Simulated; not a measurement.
## Run report: SiF₄ (charge −1), geometry relaxation

- system: SiF₄, charge −1, multiplicity 2
- method: wB97X-V/def2-SVP, UKS

Figures and captions count atoms from 1; the log counts them from 0 in places.

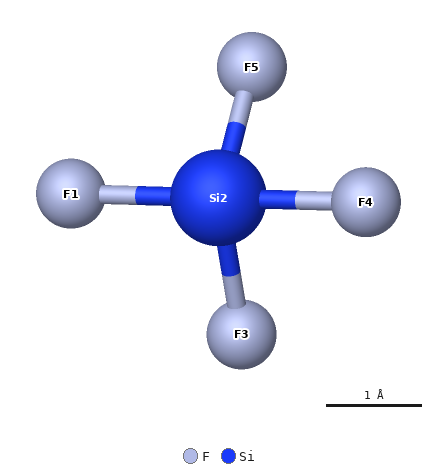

The input geometry (ball-and-stick view, seen at a tilt; atoms are numbered from 1 in the order of the input).

### Input file
```yaml
crystal:
  periodic: [false, false, false]
  atoms:
    - {symbol: F, position_ang: [-0.716900, -1.106000, 1.023500]}
    - {symbol: Si, position_ang: [-0.000000, -0.000000, -0.000000]}
    - {symbol: F, position_ang: [-1.466700, 0.583500, -0.396400]}
    - {symbol: F, position_ang: [0.716500, 1.105800, -1.024000]}
    - {symbol: F, position_ang: [0.815500, 0.635100, 1.257000]}
basis:
  gaussian: {orbitals: def2-SVP}
relax: {}
magnetization: {spin_polarized: true, initial_magnetization: 1}
hamiltonian: {xc: {name: wB97X-V}}
total_charge: -1
```

Machine: 1 thread of Arm Neoverse V2, 24 GiB of memory available, shared host.

Run as:
```bash
dft run in.yaml --threads 1 --pin off --max-ram 3480MiB --events-out events.jsonl --progress --plain --runs-dir runs
```

### What the program printed
```
The last accepted step is kept in runs//last_step.txt (removed where the run ends without a failure and the disk answers)
Functional definition: wB97X-V
  name "wB97X-V"
  parameter omega = 0.3/bohr
  parameter cx = 0.167
  parameter cx1 = 0.603
  parameter cx2 = 1.194
  parameter css0 = 0.556
  parameter css1 = -0.257
  parameter cos0 = 1.219
  parameter cos1 = -1.850
  parameter b = 6.0
  parameter c = 0.01
  exchange = spin_sum(e_x_unif_sr(omega)*poly(b97_u_x, 1 - cx, cx1, cx2)) + cx*exact_x_sr(omega) + exact_x_lr(omega)
  correlation = spin_sum(e_c_pw_same_spin*poly(b97_u_same, css0, css1))
      + integral(e_c_pw_opposite_spin*poly(b97_u_opposite, cos0, cos1)) + vv10(b, c)
715 factors; integrals over basis functions are off by at most 2.9e-4 eV
207 factors; integrals over basis functions are off by at most 4.3e-7 eV
mean field evaluation 1: about -18733.2170 eV, gradient 1.8e1 eV
mean field evaluation 2: about -18733.9425 eV, gradient 1.5e1 eV
mean field evaluation 4: about -18734.6084 eV, gradient 5.0e-1 eV
mean field evaluation 8: about -18734.6167 eV, gradient 1.2e-2 eV
mean field -18734.61675046 eV, -688.4844668002 hartree, gradient 6.0e-5 eV, S^2 0.751008; 0 other end points of the search recorded, 0 dependent functions left out
the calculation of the forces begins
reference -18734.61675070 eV, -688.4844668088 hartree; 26, 25 occupied and 48, 49 virtual orbitals, 715 factors
relax step   1: F+E_penalty+E_count = -18734.61675046 eV  Δ(F+E_penalty+E_count) = +0.000e0 eV  max|allowed force component| = 1.344e0 eV/Å  Δτ_max = 0.0000 Å  (26 SCF iters, accepted)
these checks for a lower state are left out or cut short: starts, cluster_reference, orbital_swaps, neighbouring_geometries, increment
715 factors; integrals over basis functions are off by at most 2.9e-4 eV
207 factors; integrals over basis functions are off by at most 4.4e-7 eV
mean field evaluation 16: about -18734.7138 eV, gradient 2.2e0 eV
mean field -18734.74081568 eV, -688.4890261130 hartree, gradient 7.5e-5 eV, S^2 0.751106; 0 other end points of the search recorded, 0 dependent functions left out
the calculation of the forces begins
reference -18734.74081589 eV, -688.4890261205 hartree; 26, 25 occupied and 48, 49 virtual orbitals, 715 factors
relax step   2: F+E_penalty+E_count = -18734.74081568 eV  Δ(F+E_penalty+E_count) = -1.241e-1 eV  max|allowed force component| = 6.738e-1 eV/Å  Δτ_max = 0.0405 Å  (27 SCF iters, accepted)
these checks for a lower state are left out or cut short: starts, cluster_reference, orbital_swaps, neighbouring_geometries, increment
715 factors; integrals over basis functions are off by at most 3.4e-4 eV
207 factors; integrals over basis functions are off by at most 4.6e-7 eV
mean field -18734.89796119 eV, -688.4948011036 hartree, gradient 7.7e-5 eV, S^2 0.751369; 0 other end points of the search recorded, 0 dependent functions left out
the calculation of the forces begins
reference -18734.89796134 eV, -688.4948011094 hartree; 26, 25 occupied and 48, 49 virtual orbitals, 715 factors
relax step   3: F+E_penalty+E_count = -18734.89796119 eV  Δ(F+E_penalty+E_count) = -1.571e-1 eV  max|allowed force component| = 2.871e-1 eV/Å  Δτ_max = 0.2000 Å  (32 SCF iters, accepted)
these checks for a lower state are left out or cut short: starts, cluster_reference, orbital_swaps, neighbouring_geometries, increment
715 factors; integrals over basis functions are off by at most 3.3e-4 eV
207 factors; integrals over basis functions are off by at most 4.7e-7 eV
mean field -18734.90430307 eV, -688.4950341638 hartree, gradient 7.2e-5 eV, S^2 0.751353; 0 other end points of the search recorded, 0 dependent functions left out
the calculation of the forces begins
reference -18734.90430331 eV, -688.4950341725 hartree; 26, 25 occupied and 48, 49 virtual orbitals, 715 factors
relax step   4: F+E_penalty+E_count = -18734.90430307 eV  Δ(F+E_penalty+E_count) = -6.342e-3 eV  max|allowed force component| = 2.998e-1 eV/Å  Δτ_max = 0.0378 Å  (28 SCF iters, accepted)
these checks for a lower state are left out or cut short: starts, cluster_reference, orbital_swaps, neighbouring_geometries, increment
715 factors; integrals over basis functions are off by at most 3.4e-4 eV
207 factors; integrals over basis functions are off by at most 4.7e-7 eV
mean field evaluation 32: about -18734.8997 eV, gradient 1.1e0 eV
mean field -18734.91067669 eV, -688.4952683898 hartree, gradient 7.7e-5 eV, S^2 0.751363; 0 other end points of the search recorded, 0 dependent functions left out
the calculation of the forces begins
reference -18734.91067689 eV, -688.4952683973 hartree; 26, 25 occupied and 48, 49 virtual orbitals, 715 factors
relax step   5: F+E_penalty+E_count = -18734.91067669 eV  Δ(F+E_penalty+E_count) = -6.374e-3 eV  max|allowed force component| = 2.349e-2 eV/Å  Δτ_max = 0.0173 Å  (28 SCF iters, accepted)
these checks for a lower state are left out or cut short: starts, cluster_reference, orbital_swaps, neighbouring_geometries, increment
715 factors; integrals over basis functions are off by at most 3.4e-4 eV
207 factors; integrals over basis functions are off by at most 4.7e-7 eV
mean field -18734.91071387 eV, -688.4952697563 hartree, gradient 2.5e-5 eV, S^2 0.751358; 0 other end points of the search recorded, 0 dependent functions left out
the calculation of the forces begins
reference -18734.91071408 eV, -688.4952697637 hartree; 26, 25 occupied and 48, 49 virtual orbitals, 715 factors
relax step   6: F+E_penalty+E_count = -18734.91071387 eV  Δ(F+E_penalty+E_count) = -3.718e-5 eV  max|allowed force component| = 1.475e-2 eV/Å  Δτ_max = 0.0042 Å  (26 SCF iters, accepted)
these checks for a lower state are left out or cut short: starts, cluster_reference, orbital_swaps, neighbouring_geometries, increment
715 factors; integrals over basis functions are off by at most 3.4e-4 eV
207 factors; integrals over basis functions are off by at most 4.7e-7 eV
mean field -18734.91073167 eV, -688.4952704104 hartree, gradient 3.4e-5 eV, S^2 0.751361; 0 other end points of the search recorded, 0 dependent functions left out
the calculation of the forces begins
reference -18734.91073188 eV, -688.4952704178 hartree; 26, 25 occupied and 48, 49 virtual orbitals, 715 factors
relax step   7: F+E_penalty+E_count = -18734.91073167 eV  Δ(F+E_penalty+E_count) = -1.780e-5 eV  max|allowed force component| = 2.768e-3 eV/Å  Δτ_max = 0.0016 Å  (23 SCF iters, accepted)
```

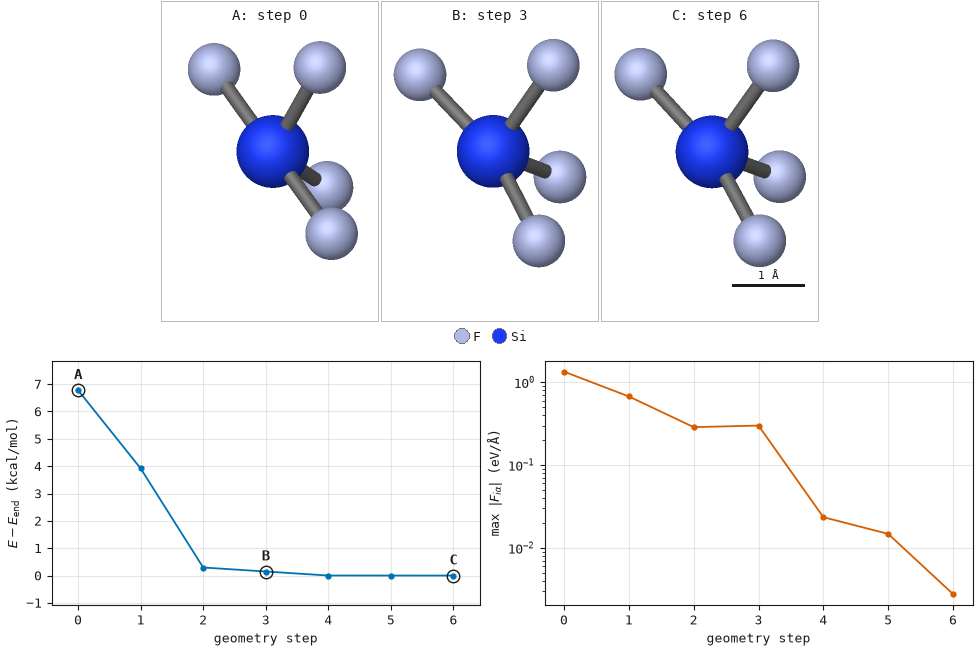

Frames of the relaxation (ball-and-stick view, seen at a tilt) above the curves, on which the letters mark them (the first geometry is step 0 here and step 1 in the log).

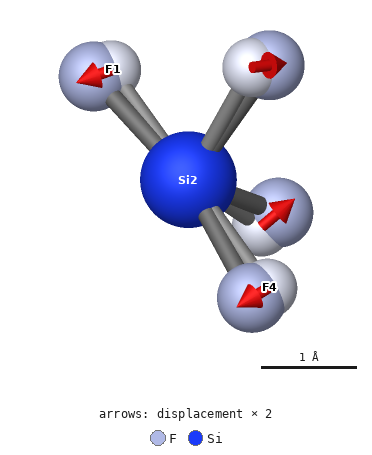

Start (faint) and end (solid) with the displacements as red arrows, magnified 2 times (ball-and-stick view, seen at a tilt). The two geometries are laid on each other by the best rigid fit. Over 6 geometry steps the energy falls by 6.78 kcal/mol. Largest force component: 1.3 eV/Å at the start, 0.0028 eV/Å at the end. The largest moves after the best rigid fit, 0.23 Å, are those of F3 and F5. Largest moves by element: F 0.23 Å, Si 0.01 Å. Distances before and after: Si2–F3 1.628 → 1.665 Å, F1–Si2 1.669 → 1.702 Å. Among the angles that change: F3–Si2–F5 120.0° → 103.1°, F1–Si2–F4 180.0° → 167.2°, F1–Si2–F3 90.0° → 94.0°. (Atoms are counted from 1 in the order of the input.)

```
715 factors; integrals over basis functions are off by at most 3.4e-4 eV
207 factors; integrals over basis functions are off by at most 4.7e-7 eV
mean field -18734.91073167 eV, -688.4952704104 hartree, gradient 3.4e-5 eV, S^2 0.751361; 1 other end points of the search recorded, 0 dependent functions left out
the calculation of the forces begins
reference -18734.91073188 eV, -688.4952704178 hartree; 26, 25 occupied and 48, 49 virtual orbitals, 715 factors
Total energy: -18734.91073188 eV, -688.4952704178 hartree
Atom 0 at    -0.645750    -1.272413     0.930726 Å, force     0.001392     0.002768    -0.002011 eV/Å
Atom 1 at     0.005045    -0.009714    -0.006945 Å, force     0.000253    -0.000475    -0.000329 eV/Å
Atom 2 at    -1.464741     0.741638    -0.224242 Å, force    -0.000352    -0.000112    -0.000363 eV/Å
Atom 3 at     0.807216     0.969620    -1.144748 Å, force    -0.001752    -0.002088     0.002480 eV/Å
Atom 4 at     0.646631     0.789269     1.305309 Å, force     0.000457    -0.000093     0.000223 eV/Å
Dipole moment:     0.005075    -0.009501    -0.006710 e Å
```

### Trajectory as extended XYZ (Å, eV, eV/Å), 7 frames, from step=1 to step=7
```
5
Properties=species:S:1:pos:R:3:forces:R:3 step=1 energy=-18734.61675
F    -0.7169   -1.1060    1.0235   -0.3020  -1.0029   0.4504
Si    0.0000    0.0000    0.0000    0.5945  -1.1197  -0.7931
F    -1.4667    0.5835   -0.3964   -1.3436   0.8328  -0.0415
F     0.7165    1.1058   -1.0240    0.6173   0.4162  -0.8631
F     0.8155    0.6351    1.2570    0.4338   0.8737   1.2473
5
Properties=species:S:1:pos:R:3:forces:R:3 step=2 energy=-18734.74082
F    -0.7078   -1.1439    1.0122   -0.1213  -0.6158   0.1881
Si    0.0016   -0.0031   -0.0022    0.3521  -0.6638  -0.4705
F    -1.4790    0.6136   -0.3725   -0.6738   0.5575   0.1304
F     0.7378    1.0868   -1.0528    0.3730   0.1471  -0.5181
F     0.7957    0.6650    1.2754    0.0701   0.5749   0.6701
5
Properties=species:S:1:pos:R:3:forces:R:3 step=3 energy=-18734.89796
F    -0.6552   -1.2619    0.9435    0.0911  -0.1223  -0.1218
Si    0.0131   -0.0247   -0.0175   -0.1007   0.1877   0.1322
F    -1.4461    0.7357   -0.2176   -0.2871   0.0442  -0.1532
F     0.8020    0.9866   -1.1381    0.0630  -0.1658  -0.0816
F     0.6347    0.7827    1.2898    0.2337   0.0562   0.2244
5
Properties=species:S:1:pos:R:3:forces:R:3 step=4 energy=-18734.90430
F    -0.6387   -1.2799    0.9213   -0.0704   0.0859   0.0945
Si   -0.0021    0.0036    0.0024    0.1602  -0.2998  -0.2116
F    -1.4748    0.7448   -0.2279    0.0625   0.0452   0.0924
F     0.8110    0.9571   -1.1495   -0.0437   0.1274   0.0563
F     0.6531    0.7928    1.3137   -0.1086   0.0413  -0.0315
5
Properties=species:S:1:pos:R:3:forces:R:3 step=5 energy=-18734.91068
F    -0.6450   -1.2739    0.9297    0.0002   0.0088  -0.0006
Si    0.0048   -0.0093   -0.0067    0.0126  -0.0235  -0.0166
F    -1.4637    0.7430   -0.2221   -0.0229   0.0067  -0.0088
F     0.8080    0.9681   -1.1458   -0.0052   0.0005   0.0071
F     0.6443    0.7905    1.3050    0.0152   0.0076   0.0189
5
Properties=species:S:1:pos:R:3:forces:R:3 step=6 energy=-18734.91071
F    -0.6462   -1.2713    0.9314    0.0000  -0.0044   0.0002
Si    0.0050   -0.0096   -0.0069    0.0079  -0.0148  -0.0104
F    -1.4647    0.7405   -0.2254   -0.0127   0.0096   0.0015
F     0.8066    0.9706   -1.1440    0.0026  -0.0004  -0.0036
F     0.6477    0.7882    1.3049    0.0022   0.0099   0.0123
5
Properties=species:S:1:pos:R:3:forces:R:3 step=7 energy=-18734.91073
F    -0.6458   -1.2724    0.9307    0.0014   0.0028  -0.0020
Si    0.0050   -0.0097   -0.0069    0.0003  -0.0005  -0.0003
F    -1.4647    0.7416   -0.2242   -0.0004  -0.0001  -0.0004
F     0.8072    0.9696   -1.1447   -0.0018  -0.0021   0.0025
F     0.6466    0.7893    1.3053    0.0005  -0.0001   0.0002
```

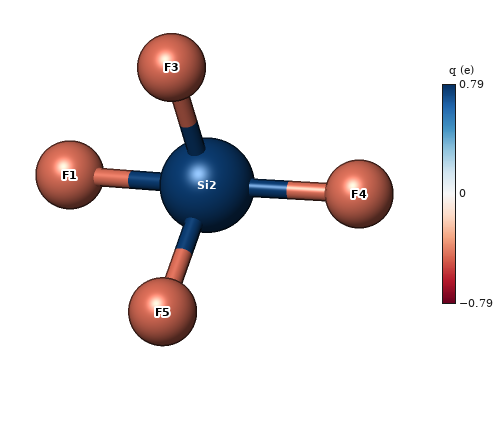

Mulliken charges, as the colour of each atom (ball-and-stick view, seen at a tilt; atoms are numbered from 1 in the order of the input). By element: F −0.44 and Si +0.75 e.

### Key numbers

```tsv
quantity	value
outcome	converged
total energy	−688.495270 hartree
basis functions	74
largest force	0.004 eV/Å
⟨S²⟩	0.751
SCF solution under orbital rotations	stable
wall time	74 s
peak memory	0.29 GiB
```
